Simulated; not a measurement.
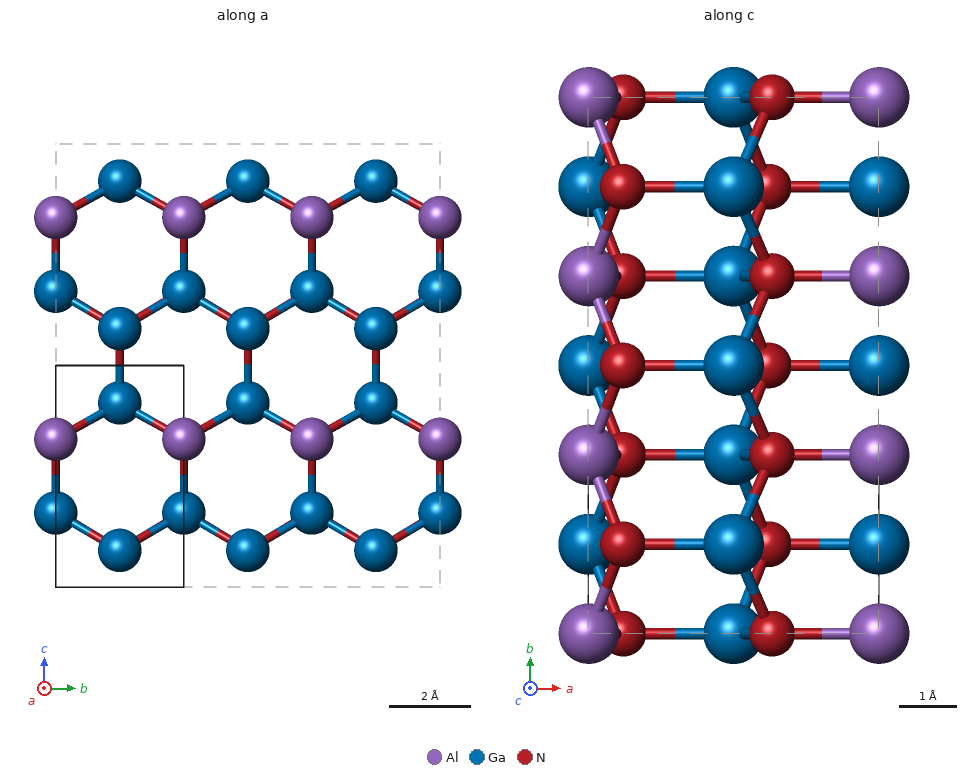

The crystal in a ball-and-stick representation, seen along the a axis and along the c axis. The picture spans 1×3×2 cells, one conventional unit cell being drawn with solid lines.

AlGa3N4, space group Pm (No. 6), a = 5.14 Å, b = 3.16 Å, c = 5.48 Å, α = 90.00°, β = 90.04°, γ = 90.00°.

Setup: unnamed code, difference of finished runs, DFT, HSE06, plane waves, PAW; wavefunction cutoff 420 eV.

### Predict the gap.

An insulator at this level, with a gap of 3.73 eV.

The structure comes from a structure type filled with these elements by a generator (whether the compound takes this form wasn't checked). Earlier steps of the study may have refined or changed the cell and positions. It was the input of a calculation with the program.
